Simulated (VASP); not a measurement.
# XPS shifts in Zr16Br, part 2 of 4

Aim: how the core levels of Zr16Br differ from atom to atom, with and without the screening of the hole.

VASP 6.6.1, plane waves and PAW; the level of theory is named at each step.

Still holding for the runs below: This run has no spin polarisation. Its electron count is odd, so without a moment it is a metal by construction.

So far: The starting structure; Relaxation.

## 2. Relaxation (continued)

Level of this step: PBEsol; plane waves and PAW (Br, Zr_sv) (VASP).

Parts of OUTCAR (step 2):

```text
ion  position               nearest neighbor table
   1  0.334  0.333  0.694-   5 2.55   3 2.56   4 2.56
   2  0.000  0.000  0.623-   6 3.19   9 3.19   8 3.19   4 3.23   4 3.23   5 3.23   5 3.23   3 3.23
                             3 3.23
   3  0.500  0.000  0.623-   1 2.56   7 3.19   8 3.19   9 3.19   5 3.23   4 3.23   5 3.23   4 3.23
                             2 3.23   2 3.23
   4  0.000  0.500  0.623-   1 2.56   8 3.19   7 3.19   6 3.19   2 3.23   2 3.23   3 3.23   3 3.23
                             5 3.23   5 3.23
   5  0.500  0.500  0.623-   1 2.55   9 3.19   6 3.19   7 3.19   3 3.23   2 3.23   3 3.23   2 3.23
                             4 3.23   4 3.23
   6  0.833  0.333  0.517-  10 3.19  13 3.19  12 3.19   2 3.19   5 3.19   4 3.19   8 3.23   8 3.23
                             9 3.23   9 3.23   7 3.23   7 3.23
   7  0.333  0.333  0.517-  11 3.19  12 3.19  13 3.19   3 3.19   4 3.19   5 3.19   9 3.23   8 3.23
                             9 3.23   8 3.23   6 3.23   6 3.23
   8  0.833  0.833  0.517-  12 3.19  11 3.19  10 3.19   4 3.19   3 3.19   2 3.19   6 3.23   6 3.23
                             7 3.23   7 3.23   9 3.23   9 3.23
   9  0.333  0.833  0.517-  13 3.19  10 3.19  11 3.19   5 3.19   2 3.19   3 3.19   7 3.23   6 3.23
                             7 3.23   6 3.23   8 3.23   8 3.23
  10  0.000  0.000  0.412-   6 3.19   9 3.19   8 3.19  14 3.19  17 3.19  16 3.19  12 3.23  12 3.23
                            13 3.23  13 3.23  11 3.23  11 3.23
  11  0.500  0.000  0.412-   7 3.19   8 3.19   9 3.19  15 3.19  16 3.19  17 3.19  13 3.23  12 3.23
                            13 3.23  12 3.23  10 3.23  10 3.23
  12  0.000  0.500  0.412-   8 3.19   7 3.19   6 3.19  16 3.19  15 3.19  14 3.19  10 3.23  10 3.23
                            11 3.23  11 3.23  13 3.23  13 3.23
  13  0.500  0.500  0.412-   9 3.19   6 3.19   7 3.19  17 3.19  14 3.19  15 3.19  11 3.23  10 3.23
                            11 3.23  10 3.23  12 3.23  12 3.23
  14  0.833  0.333  0.306-  10 3.19  13 3.19  12 3.19  16 3.23  16 3.23  17 3.23  17 3.23  15 3.23
                            15 3.23
  15  0.333  0.333  0.306-  11 3.19  12 3.19  13 3.19  17 3.23  16 3.23  17 3.23  16 3.23  14 3.23
                            14 3.23
  16  0.833  0.833  0.306-  12 3.19  11 3.19  10 3.19  14 3.23  14 3.23  15 3.23  15 3.23  17 3.23
                            17 3.23
  17  0.333  0.833  0.306-  13 3.19  10 3.19  11 3.19  15 3.23  14 3.23  15 3.23  14 3.23  16 3.23
                            16 3.23

  LATTYP: Found a hexagonal cell.
 ALAT       =     6.4600000000
 C/A-ratio  =     3.7933436533

 Subroutine GETGRP returns: Found  1 space group operations
 (whereof  1 operations were pure point group operations)

The static configuration has the point symmetry C_1 .

 Found      5 irreducible k-points:

   k-points           NKPTS =      5   k-points in BZ     NKDIM =      5   number of bands    NBANDS=    123

   dimension x,y,z NGX =    30 NGY =   30 NGZ =  112
   dimension x,y,z NGXF=    60 NGYF=   60 NGZF=  224

   ENCUT  =  330.0 eV  24.25 Ry    4.92 a.u.   9.57  9.57 36.30*2*pi/ulx,y,z

   NELECT =     199.0000    total number of electrons

 k-points in reciprocal lattice and weights: Automatic mesh
   0.00000000  0.00000000  0.00000000       0.111
   0.33333333  0.00000000  0.00000000       0.222
   0.33333333  0.33333333  0.00000000       0.222
   0.00000000  0.33333333  0.00000000       0.222
  -0.33333333  0.33333333  0.00000000       0.222

 average (electrostatic) potential at core
       1 -65.5585       2 -81.8235       3 -81.8791       4 -81.8795       5 -81.8789
       6 -81.4552       7 -81.5095       8 -81.4555       9 -81.4550      10 -81.6142
      11 -81.5983      12 -81.5983      13 -81.5982      14 -82.0318      15 -82.0357
      16 -82.0318      17 -82.0318

 E-fermi :   1.6443

 k-point     1 :       0.0000    0.0000    0.0000
  band No.  band energies     occupation
    ...
     91       0.8244      2.00000
     92       0.8247      2.00000
     93       0.9177      2.00000
     94       1.4432      1.99555
     95       1.6594      0.83104
     96       1.7881      0.04200
     97       1.7882      0.04184
     98       2.0147      0.00000
     99       2.1925      0.00000
    100       2.1927      0.00000
    ...

 k-point     2 :       0.3333    0.0000    0.0000
  band No.  band energies     occupation
    ...
     97       1.4814      1.97881
     98       1.5602      1.76573
     99       1.6126      1.34581
    100       1.6844      0.57059
    101       1.6868      0.54791
    102       1.7674      0.08178
    103       1.8339      0.00732
    104       1.9000      0.00030
    105       1.9186      0.00010
    106       2.0433      0.00000
    ...

 k-point     3 :       0.3333    0.3333    0.0000
  band No.  band energies     occupation
    ...
     97       1.4813      1.97882
     98       1.5601      1.76610
     99       1.6126      1.34642
    100       1.6844      0.57103
    101       1.6866      0.55007
    102       1.7673      0.08205
    103       1.8341      0.00726
    104       1.9004      0.00029
    105       1.9184      0.00011
    106       2.0436      0.00000
    ...

  energy-cutoff  :      330.00
  volume of cell :      885.63
      direct lattice vectors                 reciprocal lattice vectors
     6.460000000  0.000000000  0.000000000     0.154798762 -0.089373107  0.000000000
     3.230000000  5.594524108  0.000000000     0.000000000  0.178746213  0.000000000
     0.000000000  0.000000000 24.505000000     0.000000000  0.000000000  0.040807998

 POSITION                                       TOTAL-FORCE (eV/Angst)
 -----------------------------------------------------------------------------------
      3.23135      1.86474     17.20078        -0.000795      0.000072     -0.008347
      3.23089      5.59451     14.87645        -0.001091      0.000150      0.043513
      6.46015      5.52684     15.17866         0.000834      0.002690     -0.016435
      8.01709      2.83077     15.17900         0.001287     -0.000289     -0.017266
      4.90405      2.83124     15.17849        -0.002848     -0.002131     -0.016090
      6.46019      1.90528     12.62154        -0.000127      0.017230     -0.009495
      3.23019      1.86483     12.85455        -0.000216      0.000112      0.002504
      8.04016      4.64188     12.62180        -0.014541     -0.008283     -0.009879
      4.87973      4.64218     12.62108         0.016416     -0.009598     -0.008004
      0.00000      0.00000     10.08500        -0.000431      0.000220     -1.135657
      3.23000      0.00000     10.08500         0.000511      0.083988     -0.429664
      1.61500      2.79726     10.08500         0.073302     -0.042103     -0.428875
      4.84500      2.79726     10.08500        -0.072620     -0.042193     -0.430160
      6.46000      1.86484      7.50000        -0.000171     -0.109670      0.607297
      3.23000      1.86484      7.50000         0.000352     -0.000008      0.642031
      8.07500      4.66210      7.50000         0.095064      0.055079      0.607346
      4.84500      4.66210      7.50000        -0.094924      0.054736      0.607181
 -----------------------------------------------------------------------------------
    total drift:                               -0.002060      0.000012     -0.003028

  FREE ENERGIE OF THE ION-ELECTRON SYSTEM (eV)
  ---------------------------------------------------
  free  energy   TOTEN  =      -141.9009869533 eV

  energy  without entropy=     -141.7302591523  energy(sigma->0) =     -141.81562305

 reached required accuracy - stopping structural energy minimisation

[... 2 further parts left out ...]
```

This run has no spin polarisation. The PAW data sets were made with PBE, which is usual practice but a small mismatch for other functionals.

The steps of the relaxation:

```tsv
step	energy less that of the first step (eV)	largest force (eV/Å)
1	0.0000	2.9441
2	-0.5214	0.8979
3	-0.5661	0.7875
4	-0.5675	0.7987
5	-0.6092	0.6614
6	-0.6430	0.7377
7	-0.6452	0.7239
8	-0.6721	0.8266
9	-0.7084	1.0909
10	-0.7209	1.1552
11	-0.7215	1.1439
12	-0.7238	1.1357
```

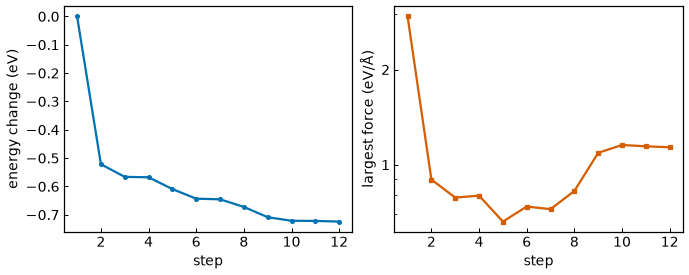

Energy and largest force along the relaxation.

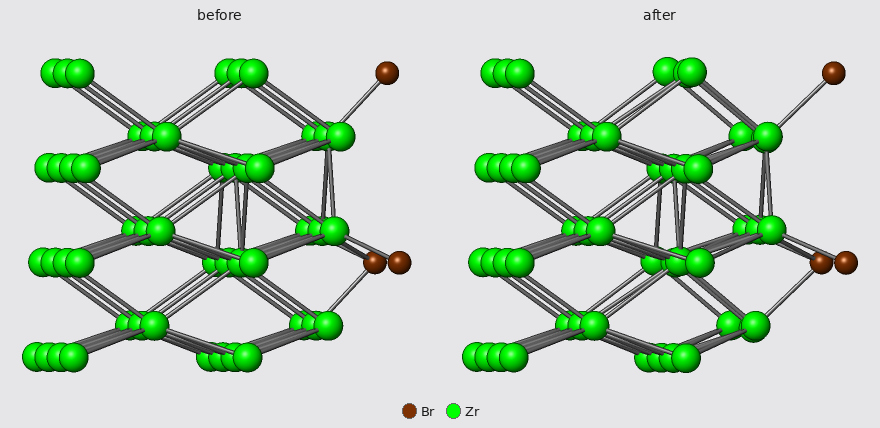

The structure before and after the relaxation, drawn at the same scale.

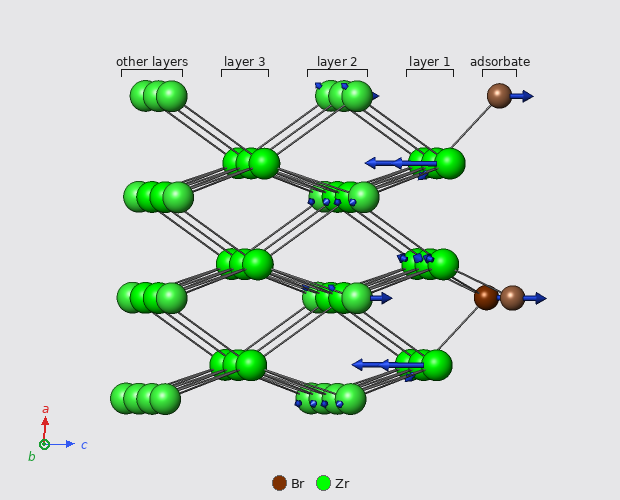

Displacements in the relaxation, exaggerated; the longest in the cell stands for 0.38 Å. Some periodic images of atoms are drawn too.

The atoms that moved most (Å):

```tsv
atom	dx	dy	dz	length
Zr2	0.001	0.000	-0.379	0.379
Br1	-0.003	0.000	0.196	0.196
Zr7	0.000	0.000	0.185	0.185
Zr5	0.059	0.034	-0.077	0.102
Zr3	0.000	-0.068	-0.076	0.102
Zr4	-0.058	0.034	-0.076	0.101
Zr9	0.035	-0.020	-0.049	0.063
Zr6	0.000	0.040	-0.048	0.063
```

The relaxed structure:

```xyz
17
Lattice="6.4600 0.0000 0.0000 3.2300 5.5945 0.0000 0.0000 0.0000 24.5050" Properties=species:S:1:pos:R:3
Br    3.2313    1.8647   17.2008
Zr    0.0009    0.0000   14.8764
Zr    3.2301   -0.0677   15.1787
Zr    1.5571    2.8308   15.1790
Zr    4.9040    2.8312   15.1785
Zr    6.4602    1.9053   12.6215
Zr    3.2302    1.8648   12.8546
Zr    8.0402    4.6419   12.6218
Zr    4.8797    4.6422   12.6211
Zr    0.0000    0.0000   10.0850
Zr    3.2300    0.0000   10.0850
Zr    1.6150    2.7973   10.0850
Zr    4.8450    2.7973   10.0850
Zr    6.4600    1.8648    7.5000
Zr    3.2300    1.8648    7.5000
Zr    8.0750    4.6621    7.5000
Zr    4.8450    4.6621    7.5000
```

Numbers from this step:

| Item | Value |
| --- | --- |
| free energy (TOTEN) | -141.9010 eV |
| energy at zero smearing | -141.8156 eV |
| Fermi energy | 1.644 eV |

The forces on the free atoms are under 0.05 eV/Å, while the fixed ones keep up to 1.1 eV/Å.

## 3. Initial state

The cell without a hole gives, with ICORELEVEL = 1, the Kohn-Sham core levels of the initial state.

Contents of INCAR:

```
SYSTEM = Zr16Br
PREC = Normal
ENCUT = 330
EDIFF = 1E-05
NELM = 120
ISMEAR = 0
SIGMA = 0.1
LREAL = Auto
ALGO = Fast
GGA = PS
NBANDS = 123
LASPH = .TRUE.
LORBIT = 11
LWAVE = .FALSE.
LCHARG = .FALSE.
KPAR = 2
NCORE = 4
ICORELEVEL = 1
ISIF = 0
LVHAR = .TRUE.
```

Contents of POSCAR:

```
Zr16Br
1.0
    6.4600000000      0.0000000000      0.0000000000
    3.2300000000      5.5945241084      0.0000000000
    0.0000000000      0.0000000000     24.5050000000
Br Zr
1 16
Direct
    0.3335512232      0.3333144075      0.7019294588
    0.0001394875      0.9999967413      0.6070781395
    0.5060714137      0.9879024822      0.6194105407
    0.9880411110      0.5059891412      0.6194245279
    0.5061032122      0.5060738384      0.6194038640
    0.8297493577      0.3405612940      0.5150599265
    0.3333646817      0.3333307738      0.5245686259
    0.8297477949      0.8297176177      0.5150705790
    0.3404890652      0.8297728228      0.5150410271
    0.0000000000      0.0000000000      0.4115486640
    0.5000000000      0.0000000000      0.4115486640
    0.0000000000      0.5000000000      0.4115486640
    0.5000000000      0.5000000000      0.4115486640
    0.8333333330      0.3333333330      0.3060599880
    0.3333333330      0.3333333330      0.3060599880
    0.8333333330      0.8333333330      0.3060599880
    0.3333333330      0.8333333330      0.3060599880
```

Contents of KPOINTS:

```
Automatic mesh
0
Gamma
4 4 1
0 0 0
```

The projector-augmented-wave data sets are Br and Zr_sv (PBE family, release 64).

On the command line:

```console
$ mpirun -np 8 vasp_std
```

The program printed:

```text
[banner, memory and clock lines left out]
running    8 mpi-ranks, on    1 nodes
 distrk:  each k-point on    4 cores,    2 groups
 distr:  one band on    4 cores,    1 groups

 POSCAR found type information on POSCAR BrZr
 POSCAR found :  2 types and      17 ions
 [... a notice as in an earlier step ...]

 LDA part: xc-table for (Slater+PW92), standard interpolation
 POSCAR, INCAR and KPOINTS ok, starting setup
 FFT: planning ... GRIDC
 FFT: planning ... GRID_SOFT
 FFT: planning ... GRID
 WAVECAR not read
 entering main loop
       N       E                     dE             d eps       ncg     rms          rms(c)
DAV:   1     0.154466373269E+04    0.15447E+04   -0.86774E+04  3156   0.105E+03
DAV:   2     0.366311371461E+02   -0.15080E+04   -0.14662E+04  2802   0.362E+02
DAV:   3    -0.123776713322E+03   -0.16041E+03   -0.15607E+03  3856   0.752E+01
DAV:   4    -0.151168866459E+03   -0.27392E+02   -0.27110E+02  4256   0.308E+01
DAV:   5    -0.155555363535E+03   -0.43865E+01   -0.43790E+01  3840   0.911E+00    0.432E+01
RMM:   6    -0.181144313167E+03   -0.25589E+02   -0.13667E+02  3474   0.150E+01    0.217E+01
RMM:   7    -0.180002587586E+03    0.11417E+01   -0.36736E+01  3224   0.105E+01    0.264E+01
RMM:   8    -0.172042482771E+03    0.79601E+01   -0.26414E+01  3657   0.741E+00    0.219E+01
RMM:   9    -0.143204688568E+03    0.28838E+02   -0.72775E+00  3225   0.487E+00    0.873E+00
RMM:  10    -0.142014395016E+03    0.11903E+01   -0.46884E+00  3770   0.267E+00    0.444E+00
RMM:  11    -0.141989358386E+03    0.25037E-01   -0.99618E-01  3914   0.147E+00    0.272E+00
RMM:  12    -0.141960732154E+03    0.28626E-01   -0.64598E-01  3839   0.135E+00    0.104E+00
RMM:  13    -0.141973139886E+03   -0.12408E-01   -0.43419E-01  4233   0.881E-01    0.617E-01
RMM:  14    -0.141974996181E+03   -0.18563E-02   -0.14477E-01  4467   0.546E-01    0.415E-01
RMM:  15    -0.141975180713E+03   -0.18453E-03   -0.44130E-02  4568   0.323E-01    0.226E-01
RMM:  16    -0.141977493171E+03   -0.23125E-02   -0.23579E-02  4552   0.228E-01    0.156E-01
RMM:  17    -0.141979009747E+03   -0.15166E-02   -0.10443E-02  4562   0.165E-01    0.792E-02
RMM:  18    -0.141980299961E+03   -0.12902E-02   -0.74087E-03  4494   0.128E-01    0.491E-02
RMM:  19    -0.141980886414E+03   -0.58645E-03   -0.36486E-03  4365   0.988E-02    0.217E-02
WARNING in EDDRMM: call to ZHEGV failed, returncode =   8  4     56
RMM:  20    -0.141981310023E+03   -0.42361E-03   -0.23585E-03  4239   0.769E-02    0.243E-02
WARNING in EDDRMM: call to ZHEGV failed, returncode =   8  4     41
RMM:  21    -0.141981532939E+03   -0.22292E-03   -0.12427E-03  4155   0.611E-02    0.119E-02
RMM:  22    -0.141981685653E+03   -0.15271E-03   -0.84047E-04  3994   0.491E-02    0.823E-03
RMM:  23    -0.141981789781E+03   -0.10413E-03   -0.52723E-04  3908   0.393E-02    0.772E-03
WARNING in EDDRMM: call to ZHEGV failed, returncode =   6  3     95
RMM:  24    -0.141981835510E+03   -0.45729E-04   -0.33370E-04  3571   0.311E-02    0.361E-03
RMM:  25    -0.141981874436E+03   -0.38926E-04   -0.19584E-04  3250   0.250E-02    0.340E-03
WARNING in EDDRMM: call to ZHEGV failed, returncode =   8  4    110
WARNING in EDDRMM: call to ZHEGV failed, returncode =   8  4     30
RMM:  26    -0.141981929545E+03   -0.55109E-04   -0.13211E-04  3111   0.208E-02    0.209E-03
WARNING in EDDRMM: call to ZHEGV failed, returncode =   8  4     94
RMM:  27    -0.141981979923E+03   -0.50378E-04   -0.80598E-05  2850   0.173E-02    0.130E-03
RMM:  28    -0.141982000014E+03   -0.20091E-04   -0.59519E-05  2661   0.145E-02    0.122E-03
RMM:  29    -0.141982017010E+03   -0.16996E-04   -0.36540E-05  2438   0.124E-02    0.686E-04
WARNING in EDDRMM: call to ZHEGV failed, returncode =   8  4    112
RMM:  30    -0.141982022379E+03   -0.53685E-05   -0.28476E-05  2302   0.109E-02
   1 F= -.14198202E+03 E0= -.14191537E+03  d E =-.133306E+00
```

The job ended after 72 s (8 MPI ranks of AMD EPYC 9R45, shared host; peak memory 1.9 GiB).

OUTCAR, selected parts (step 3):

```text
The static configuration has the point symmetry C_1 .

 Found     10 irreducible k-points:

   k-points           NKPTS =     10   k-points in BZ     NKDIM =     10   number of bands    NBANDS=    123

   NELECT =     199.0000    total number of electrons

 the core state eigenenergies are
   1-  1s -13310.0733  2s  -1726.6241  2p  -1522.0133  3s   -231.9343  3p   -167.3532
       3d    -60.6149
   2-  1s -17814.9039  2s  -2462.0487  2p  -2194.5652  3s   -397.2936  3p   -310.1768
       3d   -167.2768
   3-  1s -17814.9976  2s  -2462.1548  2p  -2194.6702  3s   -397.3946  3p   -310.2778
       3d   -167.3789
   4-  1s -17814.9980  2s  -2462.1552  2p  -2194.6706  3s   -397.3950  3p   -310.2782
       3d   -167.3793
   5-  1s -17814.9974  2s  -2462.1546  2p  -2194.6700  3s   -397.3944  3p   -310.2776
       3d   -167.3787
   6-  1s -17814.5269  2s  -2461.7178  2p  -2194.2293  3s   -396.9835  3p   -309.8670
       3d   -166.9685
   7-  1s -17814.6078  2s  -2461.7977  2p  -2194.3095  3s   -397.0511  3p   -309.9344
       3d   -167.0366
   8-  1s -17814.5273  2s  -2461.7181  2p  -2194.2296  3s   -396.9838  3p   -309.8673
       3d   -166.9688
   9-  1s -17814.5265  2s  -2461.7175  2p  -2194.2289  3s   -396.9832  3p   -309.8666
       3d   -166.9682
  10-  1s -17814.6924  2s  -2461.8794  2p  -2194.3917  3s   -397.1288  3p   -310.0122
       3d   -167.1145
  11-  1s -17814.7044  2s  -2461.8931  2p  -2194.4053  3s   -397.1408  3p   -310.0241
       3d   -167.1267
  12-  1s -17814.7044  2s  -2461.8932  2p  -2194.4053  3s   -397.1408  3p   -310.0242
       3d   -167.1267
  13-  1s -17814.7043  2s  -2461.8931  2p  -2194.4052  3s   -397.1408  3p   -310.0241
       3d   -167.1266
  14-  1s -17815.2055  2s  -2462.3557  2p  -2194.8724  3s   -397.5764  3p   -310.4595
       3d   -167.5614
  15-  1s -17815.1986  2s  -2462.3497  2p  -2194.8663  3s   -397.5707  3p   -310.4538
       3d   -167.5558
  16-  1s -17815.2055  2s  -2462.3556  2p  -2194.8724  3s   -397.5764  3p   -310.4595
       3d   -167.5613
  17-  1s -17815.2056  2s  -2462.3557  2p  -2194.8725  3s   -397.5764  3p   -310.4595
       3d   -167.5614

 E-fermi :   1.6309

 k-point     1 :       0.0000    0.0000    0.0000
  band No.  band energies     occupation
    ...
     90       0.4392      2.00000
     91       0.8477      2.00000
     92       0.8480      2.00000
     93       0.9357      2.00000
     94       1.4634      1.98214
     95       1.6875      0.42384
     96       1.8207      0.00726
     97       1.8208      0.00723
     98       2.0328      0.00000
     99       2.2118      0.00000
    ...

 k-point     2 :       0.2500   -0.0000    0.0000
  band No.  band energies     occupation
    ...
     92       0.9491      2.00000
     93       0.9767      2.00000
     94       1.2331      2.00000
     95       1.5219      1.87703
     96       1.6381      0.91896
     97       1.6835      0.45687
     98       1.7207      0.20413
     99       1.7944      0.02077
    100       1.8443      0.00255
    101       1.9721      0.00000
    ...

 POSITION                                       TOTAL-FORCE (eV/Angst)
 -----------------------------------------------------------------------------------
      3.23135      1.86474     17.20078        -0.000866      0.000044     -0.036855
      3.23089      5.59451     14.87645        -0.001274      0.000200     -0.092306
      6.46015      5.52684     15.17866         0.000134      0.037641      0.071661
      8.01709      2.83077     15.17900         0.031602     -0.018151      0.070850
      4.90405      2.83124     15.17849        -0.033058     -0.019080      0.071939
      6.46019      1.90528     12.62154         0.000086     -0.018756      0.123181
      3.23019      1.86483     12.85455        -0.000123      0.000085     -0.251865
      8.04016      4.64188     12.62180         0.016695      0.009692      0.122922
      4.87973      4.64218     12.62108        -0.014300      0.008294      0.124621
      0.00000      0.00000     10.08500        -0.000679      0.000227     -1.119485
      3.23000      0.00000     10.08500         0.000492      0.071378     -0.701807
      1.61500      2.79726     10.08500         0.062491     -0.035735     -0.700901
      4.84500      2.79726     10.08500        -0.061777     -0.035843     -0.702332
      6.46000      1.86484      7.50000         0.000015     -0.007213      0.725151
      3.23000      1.86484      7.50000         0.000194      0.000025      0.844959
      8.07500      4.66210      7.50000         0.006518      0.003676      0.725273
      4.84500      4.66210      7.50000        -0.006151      0.003515      0.724994
 -----------------------------------------------------------------------------------
    total drift:                               -0.002271      0.000312     -0.007614

  FREE ENERGIE OF THE ION-ELECTRON SYSTEM (eV)
  ---------------------------------------------------
  free  energy   TOTEN  =      -141.9820223787 eV

  energy  without entropy=     -141.8487159105  energy(sigma->0) =     -141.91536914

 total charge
# of ion       s       p       d       tot
------------------------------------------
    1        1.604   3.227   0.028   4.859
    2        2.244   5.930   1.687   9.861
    3        2.229   5.939   1.658   9.826
    4        2.229   5.939   1.658   9.826
    5        2.229   5.939   1.658   9.826
    6        2.241   5.959   1.665   9.865
    7        2.230   5.958   1.637   9.825
    8        2.241   5.959   1.665   9.865
    9        2.241   5.959   1.666   9.865
   10        2.234   5.955   1.630   9.818
   11        2.231   5.956   1.622   9.808
   12        2.231   5.956   1.622   9.808
   13        2.231   5.956   1.622   9.808
   14        2.237   5.927   1.603   9.767
   15        2.236   5.928   1.602   9.766
   16        2.237   5.927   1.603   9.767
   17        2.237   5.927   1.603   9.767
--------------------------------------------------
tot         37.361  98.340  26.228 161.928

[... 5 parts as in an earlier step ...]

[... 6 further parts left out ...]
```

These are scalar-relativistic Kohn-Sham levels of the ground state, with no core hole, so they are not binding energies.

This step gave:

```
free energy (TOTEN)     : -141.9820 eV
energy at zero smearing : -141.9154 eV
Fermi energy            : 1.631 eV
```

The two shallowest core shells; atoms whose shallowest level rounds to another's at 0.01 eV are left out. Core levels, by row:

```tsv
atom	shell	level below the Fermi level (eV)
Br1	3p	169
Br1	3d	62.25
Zr2	3p	311.8
Zr2	3d	168.9
Zr3	3p	311.9
Zr3	3d	169
Zr6	3p	311.5
Zr6	3d	168.6
Zr7	3p	311.6
Zr7	3d	168.7
Zr10	3p	311.6
Zr10	3d	168.7
Zr11	3p	311.7
Zr11	3d	168.8
Zr14	3p	312.1
Zr14	3d	169.2
```

[end of part 2 of 4]

[Lines on the potential files, build, host, timing and source positions are cut from VASP's logs without a mark.]

[Logs are printed without paths, hosts, clocks, repeated set-up lines and the standing remarks that a program may print on its own settings, such as how far it seeks lower states.]

[Hosts, paths, dates, database ids (printed as entryN), source tags and the programs' standing remarks are cut or masked in the printed files.]
